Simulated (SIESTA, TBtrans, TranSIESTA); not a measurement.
# Transport through 4 layers of LiF(001) between Al(100) leads (relaxed at zero bias, lead layers held), part 3 of 4

A study of how the conductance of 4 layers of LiF(001) between Al(100) leads (relaxed at zero bias, lead layers held) changes with the level of theory. The current runs along the third cell vector; the first and last atoms are layers of the leads.

SIESTA 5.4.2, TranSIESTA 5.4.2 and TBtrans 5.4.2; PBE, numerical atomic orbitals (DZP), PseudoDojo norm-conserving files converted to PSML; other levels are named step by step (the session's first sound run).

So far. Step 3 (The electrode): SIESTA lists orbital radii in bohr. The longest on the lead's atoms, 7.97 bohr, is 4.22 Å, so two such orbitals overlap up to 8.43 Å; the nearest atoms of layers two apart are 10.30 Å apart. The projectors of the pseudopotentials let the Hamiltonian reach a little farther than the overlap. Step 4 (Self-consistent junction, 0 V): The open region is not held to a fixed charge; it ends 4.4e-4 electron under neutrality, which is small.

### 5. Transmission at zero bias

This step: PBE, numerical atomic orbitals (DZP), PseudoDojo norm-conserving files converted to PSML; open system by non-equilibrium Green functions (TBtrans 5.4.2).

T(E) comes from the Green function of the saved Hamiltonian with both leads attached, energy by energy.

TBT.fdf

```
TS.Voltage 0 eV
%block TBT.k
  18 0 0 0.0
  0 18 0 0.0
  0 0 1 0.0
%endblock TBT.k
%block TBT.Contour.line
  from -0.62 eV to 0.62 eV
  delta 0.04 eV
  method mid-rule
%endblock TBT.Contour.line
TBT.T.Bulk true
TBT.DOS.Gf true
TBT.T.Eig 0
TBT.Elecs.Eta 0.0001 eV
%include DEV.fdf
```

The run is started by

```
OMP_NUM_THREADS=1 mpirun -n 4 tbtrans TBT.fdf > dzp.tbt0.out
```

Log:

```text
[set-up: chosen lines alone; mixer, timer, moment and ruler lines and repeats of a warning are left out throughout]
                           *  WELCOME TO TBtrans  *
reinit: Reading from file TBT.fdf
reinit: System Label: DEV
tbt: Number of transport k-points = 164
tbt: Electronic temperature (reference)             =  300.0000 K
tbt: No applied bias
tbt:           >> Electrodes <<
tbt: >> Left
tbt:   Chemical shift                               =    0.000000 eV
tbt:   Electronic temperature                       =  300.000000 K
tbt:   Electrode self-energy imaginary Eta          =  0.1000E-03 eV
tbt: >> Right
tbt:   Chemical shift                               =    0.000000 eV
tbt:   Electronic temperature                       =  300.000000 K
tbt:   Electrode self-energy imaginary Eta          =  0.1000E-03 eV
ts:              >> TBtrans contour <<
 Left principal cell is perfect!
 Right principal cell is perfect!
Region (12): [A]-device
  [ 5 -- 16 ]
  [ 1 -- 4 ]
  [ 17 -- 20 ]
  [ 12 -- 16 ]
Region (3): [TRI] device region
tbt: [memory] sum of electrode and sparse: 11.665 MB
tbt: Estimated file size of DEV.TBT.nc: 4.567 MB
[...]
Currents (ensure entire Fermi function window):
Left -> Right, V [V] / I [A]:  0.00000     V /  0.00000     A
Left -> Right, V [V] / P [W]:  0.00000     V /  0.00000     W
```

Wall time 31 s (4 MPI ranks of Arm Neoverse V1, shared host); peak memory 0.2 GiB.

Numbers from this step:

```
transmission at the Fermi level : 2.16e-6
open channels of the lead       : 1.682
conductance                     : 3.53e-6 G₀
conductance per area            : 3.35e9 S/m²
```

One spin. Table of transmission by energy, zero at the Fermi level:

| energy (eV) | transmission |
| --- | --- |
| -0.600 | 2.5e-6 |
| -0.520 | 2.4e-6 |
| -0.440 | 2.3e-6 |
| -0.400 | 3.1e-6 |
| -0.320 | 2.1e-6 |
| -0.240 | 2.3e-6 |
| -0.200 | 9.0e-6 |
| -0.160 | 3.5e-6 |
| -0.120 | 1.3e-5 |
| -0.040 | 3.9e-6 |
| 0.000 | 2.2e-6 |
| 0.040 | 6.6e-6 |
| 0.120 | 2.2e-6 |
| 0.160 | 2.3e-6 |
| 0.240 | 2.5e-6 |
| 0.280 | 4.7e-5 |
| 0.320 | 2.6e-6 |
| 0.400 | 2.8e-6 |
| 0.440 | 3.2e-6 |
| 0.520 | 3.2e-5 |
| 0.600 | 1.1e-5 |

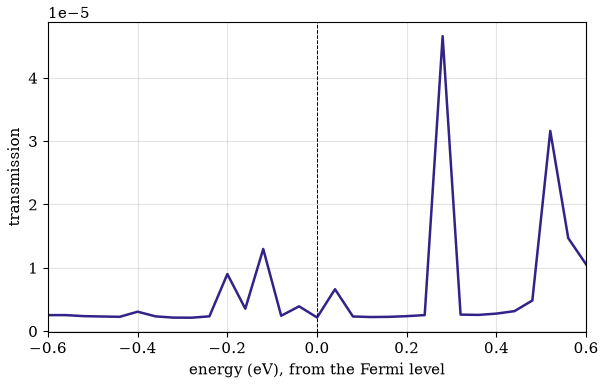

Transmission, plotted against energy.

At the mean Fermi level; k in fractions of b1, b2. Transmission by k, the first 40 of 164 rows:

```
      k1       k2    weight        t
 -0.4444        0  0.006173  1.16e-5
 -0.3889        0  0.006173  3.60e-8
 -0.3333        0  0.006173  6.52e-7
 -0.2778        0  0.006173  9.77e-7
 -0.2222        0  0.006173  7.55e-6
 -0.1667        0  0.006173  2.11e-6
 -0.1111        0  0.006173  9.94e-8
-0.05556        0  0.006173  4.30e-7
       0        0  0.003086  9.44e-7
     0.5        0  0.003086  6.83e-6
 -0.4444  0.05556  0.006173  1.02e-5
 -0.3889  0.05556  0.006173  5.34e-7
 -0.3333  0.05556  0.006173  6.28e-7
 -0.2778  0.05556  0.006173  9.77e-7
 -0.2222  0.05556  0.006173  6.10e-6
 -0.1667  0.05556  0.006173  2.48e-6
 -0.1111  0.05556  0.006173  3.07e-7
-0.05556  0.05556  0.006173  1.40e-7
       0  0.05556  0.006173  4.30e-7
 0.05556  0.05556  0.006173  1.40e-7
  0.1111  0.05556  0.006173  3.07e-7
  0.1667  0.05556  0.006173  2.48e-6
  0.2222  0.05556  0.006173  6.10e-6
  0.2778  0.05556  0.006173  9.77e-7
  0.3333  0.05556  0.006173  6.28e-7
  0.3889  0.05556  0.006173  5.34e-7
  0.4444  0.05556  0.006173  1.02e-5
     0.5  0.05556  0.006173  6.35e-6
 -0.4444   0.1111  0.006173  6.18e-6
 -0.3889   0.1111  0.006173  7.07e-6
 -0.3333   0.1111  0.006173  5.40e-7
 -0.2778   0.1111  0.006173  4.57e-7
 -0.2222   0.1111  0.006173  4.06e-6
 -0.1667   0.1111  0.006173  3.04e-6
 -0.1111   0.1111  0.006173  1.41e-6
-0.05556   0.1111  0.006173  3.07e-7
       0   0.1111  0.006173  9.94e-8
 0.05556   0.1111  0.006173  3.07e-7
  0.1111   0.1111  0.006173  1.41e-6
  0.1667   0.1111  0.006173  3.04e-6
```

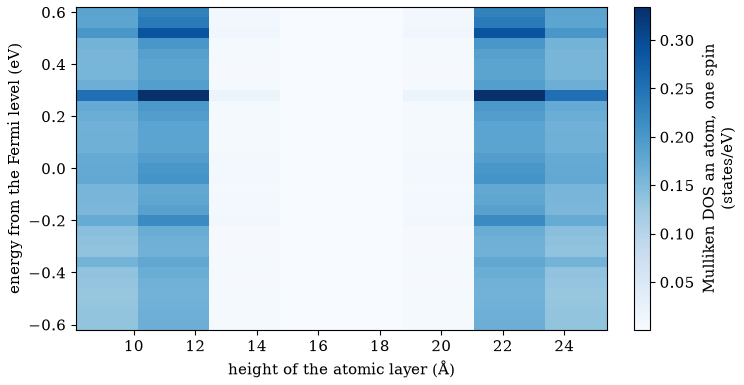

Mulliken DOS an atom, one spin over height of the atomic layer and energy from the Fermi level.

One spin. Open channels of the lead against energy, zero at the Fermi level:

| energy (eV) | open channels of the lead |
| --- | --- |
| -0.600 | 1.53 |
| -0.520 | 1.53 |
| -0.440 | 1.53 |
| -0.400 | 1.56 |
| -0.320 | 1.51 |
| -0.240 | 1.53 |
| -0.160 | 1.56 |
| -0.120 | 1.53 |
| -0.040 | 1.71 |
| 0.000 | 1.68 |
| 0.040 | 1.71 |
| 0.120 | 1.70 |
| 0.160 | 1.70 |
| 0.240 | 1.77 |
| 0.320 | 1.74 |
| 0.400 | 1.68 |
| 0.440 | 1.70 |
| 0.520 | 1.68 |
| 0.600 | 1.75 |

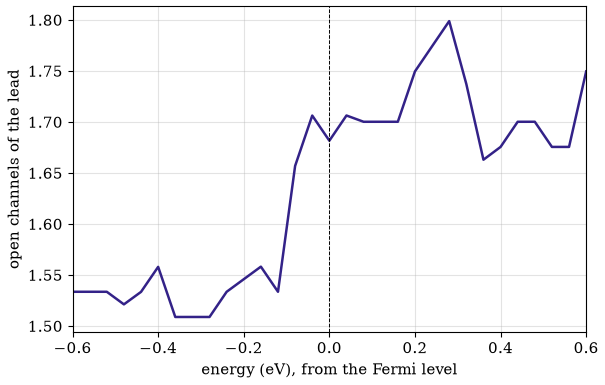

Open channels of the lead against energy.

One spin; device region. The density of states, device by energy, zero at the Fermi level; read off at these points:

```
energy (eV)  density of states, device (states/eV)
     -0.600                                  0.634
     -0.520                                  0.621
     -0.440                                  0.621
     -0.400                                  0.638
     -0.360                                  0.704
     -0.320                                  0.623
     -0.240                                  0.650
     -0.200                                  0.829
     -0.160                                  0.716
     -0.120                                  0.706
     -0.040                                  0.801
      0.000                                  0.792
      0.040                                  0.767
      0.120                                  0.723
      0.160                                  0.722
      0.240                                  0.777
      0.280                                   1.29
      0.320                                  0.743
      0.400                                  0.707
      0.440                                  0.716
      0.520                                   1.04
      0.600                                  0.870
```

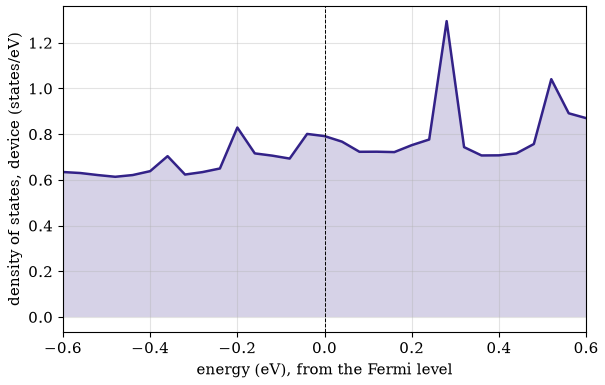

Density of states, device, plotted against energy.

The conductance is 3.5e-6 G0. That is a thermal mean; T at the Fermi level itself gives 2.2e-6 G0, and T(E) is not smooth near it. By hand: With G0 = 2e²/h = 77.48 µS, G = 3.5e-6 × 77.48 µS = 2.7e-4 µS, a resistance of 3.65 GΩ a cell. Per area that is a resistance of 298 Ω µm². The largest transmission lies at k = (-0.44, 0.00), 1.2e-5.

### 6. The junction at zero bias, case periodic cell

This step: PBE, numerical atomic orbitals (DZP), PseudoDojo norm-conserving files converted to PSML; periodic run of the junction (SIESTA 5.4.2).

Changed here: periodic cell. A periodic run needs no contour and no self-energies in its cycle; at zero bias it agrees with the open one where the leads screen well.

DEV.fdf

```
SystemLabel DEV
NumberOfAtoms 20
NumberOfSpecies 3
%block ChemicalSpeciesLabel
  1 13 Al
  2 9 F
  3 3 Li
%endblock ChemicalSpeciesLabel
LatticeConstant 1.0 Ang
%block LatticeVectors
  2.856711 0.000000 0.000000
  0.000000 2.856711 0.000000
  0.000000 0.000000 33.510000
%endblock LatticeVectors
AtomicCoordinatesFormat Ang
%block AtomicCoordinatesAndAtomicSpecies
  0.000000 0.000000 1.010000 1
  1.428356 1.428356 3.030000 1
  0.000000 0.000000 5.050000 1
  1.428356 1.428356 7.070000 1
  0.000000 0.000000 9.121324 1
  1.428356 1.428356 11.134534 1
  1.428356 1.428356 13.773553 2
  0.000000 0.000000 13.758310 3
  0.000000 0.000000 15.745532 2
  1.428356 1.428356 15.748844 3
  1.428356 1.428356 17.764474 2
  0.000000 0.000000 17.761150 3
  0.000000 0.000000 19.736446 2
  1.428355 1.428355 19.751687 3
  0.000000 0.000000 22.375445 1
  1.428356 1.428356 24.388643 1
  0.000000 0.000000 26.440000 1
  1.428356 1.428356 28.460000 1
  0.000000 0.000000 30.480000 1
  1.428356 1.428356 32.500000 1
%endblock AtomicCoordinatesAndAtomicSpecies
XC.Functional GGA
XC.Authors PBE
PAO.BasisSize DZP
PAO.EnergyShift 0.01 Ry
PAO.SplitNorm 0.15
Mesh.Cutoff 300 Ry
ElectronicTemperature 300 K
Spin non-polarized
MaxSCFIterations 200
SCF.MustConverge true
SCF.DM.Tolerance 0.0001
SCF.H.Tolerance 0.001 eV
SCF.Mixer.Method Pulay
SCF.Mixer.Weight 0.05
SCF.Mixer.History 10
WriteMullikenPop 1
PAO.Polarization.NonPerturbative true
%block kgrid.MonkhorstPack
  10 0 0 0.0
  0 10 0 0.0
  0 0 2 0.0
%endblock kgrid.MonkhorstPack
%block TS.Elecs
  Left
  Right
%endblock TS.Elecs
%block TS.Elec.Left
  HS ELEC.TSHS
  DM-init bulk
  chemical-potential Left
  semi-inf-direction -A3
  electrode-position 1
  bulk true
  Eta 0.0001 eV
  Out-of-core true
  tbt.Out-of-core false
%endblock TS.Elec.Left
%block TS.Elec.Right
  HS ELEC.TSHS
  DM-init bulk
  chemical-potential Right
  semi-inf-direction +A3
  electrode-position end -1
  bulk true
  Eta 0.0001 eV
  Out-of-core true
  tbt.Out-of-core false
%endblock TS.Elec.Right
%block TS.ChemPots
  Left
  Right
%endblock TS.ChemPots
%block TS.ChemPot.Left
  mu V/2
  contour.eq
    begin
      C-Left
      T-Left
    end
%endblock TS.ChemPot.Left
%block TS.Contour.C-Left
  part circle
  from -70.0 eV + V/2 to -10 kT + V/2
  points 40
  method g-legendre
%endblock TS.Contour.C-Left
%block TS.Contour.T-Left
  part tail
  from prev to inf
  points 10
  method g-fermi
%endblock TS.Contour.T-Left
%block TS.ChemPot.Right
  mu -V/2
  contour.eq
    begin
      C-Right
      T-Right
    end
%endblock TS.ChemPot.Right
%block TS.Contour.C-Right
  part circle
  from -70.0 eV - V/2 to -10 kT - V/2
  points 40
  method g-legendre
%endblock TS.Contour.C-Right
%block TS.Contour.T-Right
  part tail
  from prev to inf
  points 10
  method g-fermi
%endblock TS.Contour.T-Right
TS.Elecs.Neglect.Principal true
TS.Contours.Eq.Pole 2.5 eV
%block TS.Contours.nEq
  neq
%endblock TS.Contours.nEq
%block TS.Contour.nEq.neq
  part line
  from -|V|/2 - 5 kT to |V|/2 + 5 kT
  delta 0.02 eV
  method mid-rule
%endblock TS.Contour.nEq.neq
Diag.ParallelOverK true
SaveElectrostaticPotential true
DM.UseSaveDM true
SolutionMethod diagon
TS.HS.Save true
```

The run is started by

```
OMP_NUM_THREADS=1 mpirun -n 4 siesta DEV.fdf > periodic.scf0.out
```

Log:

```text
[...]
initatomlists: Number of atoms, orbitals, and projectors:     20   232   300
siesta: k-grid: Number of k-points = 116
Attempting to read DM from file... Failed...
InitMesh: MESH = 30 x 30 x 360 = 324000
[...]
iscf     Eharris(eV)        E_KS(eV)     FreeEng(eV)     dDmax    Ef(eV) dHmax(eV)
[...]
scf:   19    -4233.628821    -4233.628821    -4233.641373  0.000115 -5.269387  0.004788
   scf:   20    -4233.628822    -4233.628822    -4233.641374  0.000206 -5.268923  0.001615
   scf:   21    -4233.628822    -4233.628822    -4233.641374  0.000062 -5.268792  0.001152
   scf:   22    -4233.628822    -4233.628822    -4233.641375  0.000019 -5.268761  0.000891
[...]
SCF Convergence by DM+H criterion
max |DM_out - DM_in|         :     0.0000191136
max |H_out - H_in|      (eV) :     0.0008912033
SCF cycle converged after 22 iterations
siesta:         Total =   -4233.628822
siesta:         Fermi =      -5.268761
Job completed
```

Run time: 98 s. Hardware: 4 MPI ranks; peak memory 1.2 GiB.

The potential energy less E_F, planar mean oscillates, so the rows of the table below give means over windows of 2.05 Å about each position, cut where the curve ends. Its first 14 maxima inside the range that stand out by 2 % of the span (Å: eV): 2.0: -2.23, 4.0: -2.25, 6.1: -2.24, 8.0: -2.20, 10.1: -2.33, 12.7: 1.60, 14.7: 1.04, 16.8: 1.11, 18.7: 1.05, 20.9: 1.57, 23.4: -2.33, 25.4: -2.08, 27.5: -2.24, 29.5: -2.25. Its first 14 minima: 1.0: -12.7, 3.0: -12.6, 5.0: -12.7, 7.1: -12.7, 9.1: -12.7, 11.2: -12.4, 13.8: -12.7, 15.7: -12.6, 17.8: -12.6, 19.8: -12.1, 22.3: -12.4, 24.4: -12.7, 26.5: -12.5, 28.5: -12.7.

Electrostatic, planar mean. Table of potential energy less E_F, planar mean by z; means over each step:

| z (Å) | potential energy less E_F, planar mean (eV) |
| --- | --- |
| 1.02 | -7.05 |
| 3.07 | -7.04 |
| 5.12 | -7.04 |
| 7.17 | -7.05 |
| 9.22 | -7.07 |
| 11.28 | -6.45 |
| 13.32 | -3.60 |
| 15.37 | -3.89 |
| 17.42 | -3.86 |
| 19.47 | -3.88 |
| 21.52 | -3.70 |
| 23.57 | -7.23 |
| 25.62 | -7.02 |
| 27.67 | -7.17 |
| 29.72 | -7.19 |
| 31.77 | -7.16 |

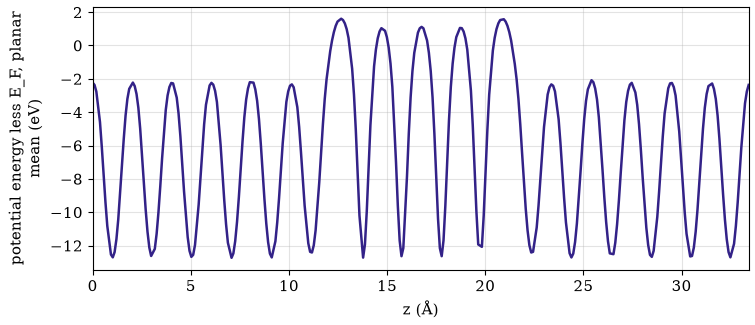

Potential energy less E_F, planar mean, plotted against z.

Counted from each run's Fermi level, the end layer's on-site energies lie 0.0057 eV from those of the bulk electrode, a small step on average.

### 7. T(E) at 0 V, case periodic cell

This step: PBE, numerical atomic orbitals (DZP), PseudoDojo norm-conserving files converted to PSML; Hamiltonian of the periodic cell between leads' self-energies (TBtrans 5.4.2).

Changes to TBT.fdf since step 5:

```diff
@@ -1,2 +1,3 @@
 TS.Voltage 0 eV
+TBT.HS DEV.TSHS
 %block TBT.k
```

The run is started by

```
OMP_NUM_THREADS=1 mpirun -n 4 tbtrans TBT.fdf > periodic.tbt0.out
```

Log:

```text
[set-up: chosen lines alone; mixer, timer, moment and ruler lines and repeats of a warning are left out throughout]
                           *  WELCOME TO TBtrans  *
reinit: Reading from file TBT.fdf
reinit: System Label: DEV
tbt: Number of transport k-points = 164
tbt: Electronic temperature (reference)             =  300.0000 K
tbt: No applied bias
tbt:           >> Electrodes <<
tbt: >> Left
tbt:   Chemical shift                               =    0.000000 eV
tbt:   Electronic temperature                       =  300.000000 K
[...]
tbt:   Chemical shift                               =    0.000000 eV
tbt:   Electronic temperature                       =  300.000000 K
tbt:   Electrode self-energy imaginary Eta          =  0.1000E-03 eV
ts:              >> TBtrans contour <<
 Left principal cell is perfect!
 Right principal cell is perfect!
Region (12): [A]-device
  [ 5 -- 16 ]
  [ 1 -- 4 ]
  [ 17 -- 20 ]
  [ 12 -- 16 ]
Region (3): [TRI] device region
tbt: [memory] sum of electrode and sparse: 11.665 MB
tbt: Estimated file size of DEV.TBT.nc: 4.567 MB
[...]
Currents (ensure entire Fermi function window):
Left -> Right, V [V] / I [A]:  0.00000     V /  0.00000     A
Left -> Right, V [V] / P [W]:  0.00000     V /  0.00000     W
```

Run time: 31 s. Hardware: 4 MPI ranks; peak memory 0.22 GiB.

One spin. The transmission by energy, zero at the Fermi level:

```
energy (eV)  transmission
     -0.600        2.5e-6
     -0.520        2.3e-6
     -0.440        2.2e-6
     -0.400        2.5e-6
     -0.320        2.1e-6
     -0.240        2.3e-6
     -0.160        4.2e-6
     -0.120        2.6e-5
     -0.040        2.5e-6
      0.000        2.3e-6
      0.040        1.4e-5
      0.120        2.2e-6
      0.160        2.3e-6
      0.240        2.5e-6
      0.280        2.4e-4
      0.320        2.8e-6
      0.400        2.9e-6
      0.440        3.2e-6
      0.520        2.2e-5
      0.600        1.7e-5
```

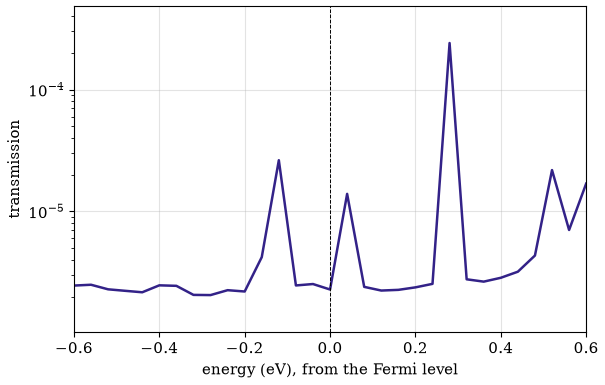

Transmission, plotted against energy.

The conductance is 4.5e-6 G0, 28 % over that of the case PBE, DZP. That is a thermal mean; T at the Fermi level itself gives 2.3e-6 G0, and T(E) is not smooth near it. One point of the energy grid, at +0.04 eV, carries about 58 % of the thermally weighted sum, so the grid doesn't resolve T(E) there and the value is uncertain. Per area that is a resistance of 232 Ω µm².

### 8. The junction at zero bias, case basis SZP, periodic cell

This step: PBE, numerical atomic orbitals (SZP), PseudoDojo norm-conserving files converted to PSML; periodic run of the junction (SIESTA 5.4.2).

Changed here: basis SZP, periodic cell. A smaller basis is cheaper as a rule and a larger one more complete; the conductance shows what that is worth. The electrode was run again at this level first.

Changes to DEV.fdf since step 6:

```diff
@@ -39,3 +39,3 @@
 XC.Authors PBE
-PAO.BasisSize DZP
+PAO.BasisSize SZP
 PAO.EnergyShift 0.01 Ry
```

The run is started by

```
OMP_NUM_THREADS=1 mpirun -n 4 siesta DEV.fdf > szp.scf0.out
```

Log:

```text
[...]
initatomlists: Number of atoms, orbitals, and projectors:     20   164   300
siesta: k-grid: Number of k-points = 116
Attempting to read DM from file... Failed...
InitMesh: MESH = 30 x 30 x 360 = 324000
[...]
iscf     Eharris(eV)        E_KS(eV)     FreeEng(eV)     dDmax    Ef(eV) dHmax(eV)
[...]
scf:   21    -4229.724822    -4229.724822    -4229.739131  0.000016 -5.189967  0.002785
   scf:   22    -4229.724823    -4229.724822    -4229.739131  0.000021 -5.189891  0.002248
   scf:   23    -4229.724823    -4229.724823    -4229.739131  0.000024 -5.189794  0.001448
   scf:   24    -4229.724821    -4229.724822    -4229.739131  0.000021 -5.189735  0.000326
[...]
SCF Convergence by DM+H criterion
max |DM_out - DM_in|         :     0.0000214574
max |H_out - H_in|      (eV) :     0.0003259605
SCF cycle converged after 24 iterations
siesta:         Total =   -4229.724822
siesta:         Fermi =      -5.189735
Job completed
```

Elapsed: 68 s, on 4 MPI ranks; peak memory 1.1 GiB.

The potential energy less E_F, planar mean oscillates, so the rows of the table below give means over windows of 2.05 Å about each position, cut where the curve ends. Its first 14 maxima inside the range that stand out by 2 % of the span (Å: eV): 2.0: -2.33, 4.0: -2.37, 6.1: -2.36, 8.0: -2.30, 10.1: -2.48, 12.7: 1.51, 14.7: 0.764, 16.8: 0.848, 18.7: 0.778, 20.9: 1.49, 23.4: -2.48, 25.4: -2.18, 27.5: -2.36, 29.5: -2.37. Its first 14 minima: 1.0: -12.7, 3.0: -12.6, 5.0: -12.6, 7.1: -12.7, 9.1: -12.7, 11.2: -12.5, 13.8: -12.9, 15.7: -12.8, 17.8: -12.8, 19.8: -12.2, 22.3: -12.5, 24.4: -12.7, 26.5: -12.5, 28.5: -12.6.

Electrostatic, planar mean. The potential energy less E_F, planar mean by z; means over each step:

```csv
z (Å),"potential energy less E_F, planar mean (eV)"
1.02,-7.08
3.07,-7.07
5.12,-7.08
7.17,-7.08
9.22,-7.13
11.28,-6.51
13.32,-3.74
15.37,-4.10
17.42,-4.07
19.47,-4.07
21.52,-3.75
23.57,-7.31
25.62,-7.05
27.67,-7.21
29.72,-7.23
31.77,-7.18
```

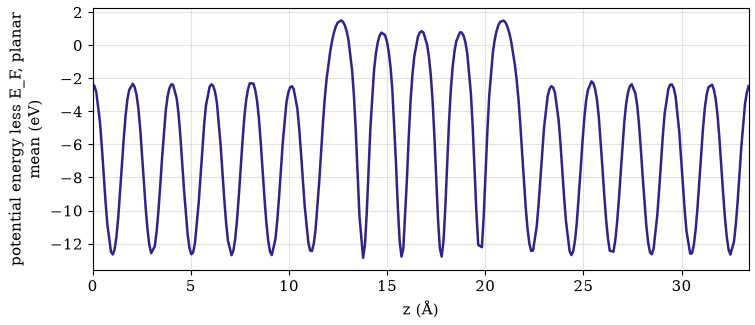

Potential energy less E_F, planar mean against z.

Counted from each run's Fermi level, the end layer's on-site energies lie 0.012 eV from those of the bulk electrode, a small step on average. The largest force on an atom between the electrode layers is 0.60 eV/Å.

### 9. Transmission at zero bias, case basis SZP, periodic cell

This step: PBE, numerical atomic orbitals (SZP), PseudoDojo norm-conserving files converted to PSML; Hamiltonian of the periodic cell between leads' self-energies (TBtrans 5.4.2).

TBT.fdf is that of step 7.

The run is started by

```
OMP_NUM_THREADS=1 mpirun -n 4 tbtrans TBT.fdf > szp.tbt0.out
```

Log:

```text
[set-up: chosen lines alone; mixer, timer, moment and ruler lines and repeats of a warning are left out throughout]
                           *  WELCOME TO TBtrans  *
reinit: Reading from file TBT.fdf
reinit: System Label: DEV
tbt: Number of transport k-points = 164
tbt: Electronic temperature (reference)             =  300.0000 K
tbt: No applied bias
tbt:           >> Electrodes <<
tbt: >> Left
tbt:   Chemical shift                               =    0.000000 eV
tbt:   Electronic temperature                       =  300.000000 K
[...]
tbt:   Chemical shift                               =    0.000000 eV
tbt:   Electronic temperature                       =  300.000000 K
tbt:   Electrode self-energy imaginary Eta          =  0.1000E-03 eV
ts:              >> TBtrans contour <<
 Left principal cell is perfect!
 Right principal cell is perfect!
Region (12): [A]-device
  [ 5 -- 16 ]
  [ 1 -- 4 ]
  [ 17 -- 20 ]
  [ 12 -- 16 ]
Region (3): [TRI] device region
tbt: [memory] sum of electrode and sparse: 7.215 MB
tbt: Estimated file size of DEV.TBT.nc: 3.248 MB
[...]
Currents (ensure entire Fermi function window):
Left -> Right, V [V] / I [A]:  0.00000     V /  0.00000     A
Left -> Right, V [V] / P [W]:  0.00000     V /  0.00000     W
```

Wall time 13 s (4 MPI ranks); peak memory 0.22 GiB.

One spin. Transmission against energy, zero at the Fermi level:

```csv
energy (eV),transmission
-0.600,3.3e-6
-0.480,2.8e-6
-0.320,2.6e-6
-0.200,6.0e-6
-0.120,4.3e-5
-0.080,4.0e-6
0.000,4.7e-6
0.080,3.4e-6
0.200,3.2e-6
0.280,2.5e-4
0.320,3.7e-6
0.480,3.6e-6
0.600,1.5e-5
```

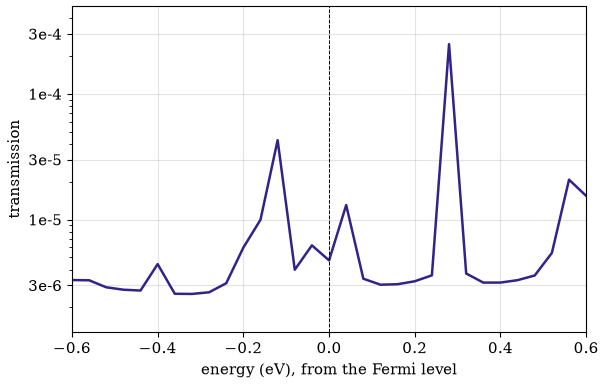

Transmission against energy.

The conductance is 6.8e-6 G0, 1.9 times that of the case PBE, DZP. That is a thermal mean; T at the Fermi level itself gives 4.7e-6 G0, and T(E) is not smooth near it. Per area that is a resistance of 154 Ω µm².

(Continued in part 4 of 4.)

[Logs are printed without paths, hosts, clocks, repeated set-up lines and the standing remarks that a program may print on its own settings, such as how far it seeks lower states.]

[Hosts, paths, dates, database ids (printed as entryN), source tags and the programs' standing remarks are cut or masked in the printed files.]

[The hand estimate by Mott's formula is printed only where it lies within 25 % of the full integral.]
